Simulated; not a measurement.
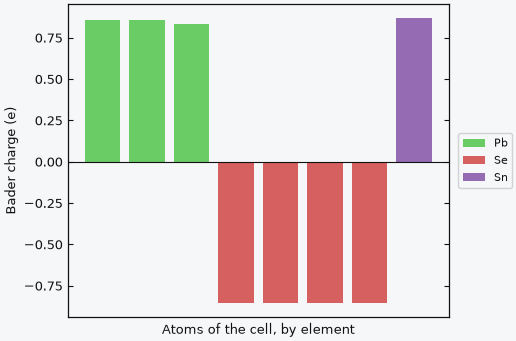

Bader charges of the atoms (positive: electrons lost).

The material is SnPb3Se4, space group Cmmm (No. 65), 8 atoms in the cell.

Level of theory: DFT PBEsol, scalar-relativistic, plane waves, PAW, no spin polarisation, 6×6×10 k mesh, 420 eV cutoff.

**What are the charges by element?**

The Bader charges are Sn +0.87 e, Pb +0.85 e and Se −0.85 e. Summed over the cell, Pb gives up most (2.5 e) and Se takes most (3.4 e).

The structure is an invented one, so it need not be a known or stable phase. Spin-orbit coupling is left out, which matters for Pb.

The PBEsol single point behind this took 11 min of wall time on one thread of Intel Xeon at 2.5 GHz (Skylake/Cascade Lake). Shared host; development build.
